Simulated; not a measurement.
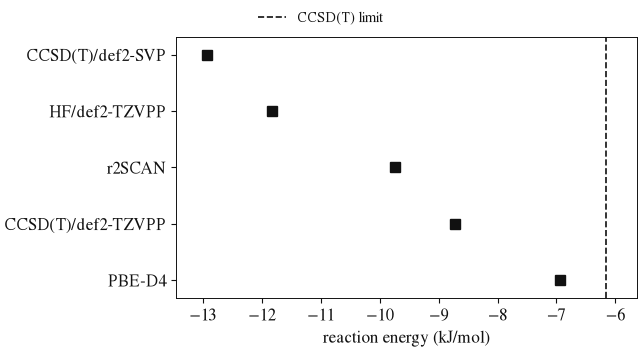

Electronic reaction energy of SiHOBrClF (O[Si](F)(Cl)Br) + HCl (Cl) → SiHOCl₂F (O[Si](F)(Cl)Cl) + HBr (Br) (SMILES in brackets) at several levels (functionals in def2-TZVPP unless a basis is named), isolated molecules at PBE0-D4 triple-zeta geometries, minima by their frequencies, no zero-point or thermal terms. The line is frozen-core CCSD(T) at the basis limit (MP2 extrapolated from triple and quadruple zeta, plus CCSD(T) less MP2 in a smaller set). No dispersion term is added to r2SCAN. The distance of CCSD(T)/def2-SVP and CCSD(T)/def2-TZVPP to the limit includes basis error.

### What do zero-point energy and temperature add?

Zero-point change −0.5 kJ/mol; at 298.15 K and 1 bar the CCSD(T) limit plus thermal terms gives an enthalpy of reaction of −7.3 and a free energy of −7.0 kJ/mol (harmonic PBE0-D4 modes, ideal gas).

### What range do the values span, the line included?

From −12.9 kJ/mol (CCSD(T)/def2-SVP) to −6.2 kJ/mol (CCSD(T) limit).

Note: no scalar relativity up to krypton; outer-core shells are correlated without core-valence functions, which makes the correlated values less sure.
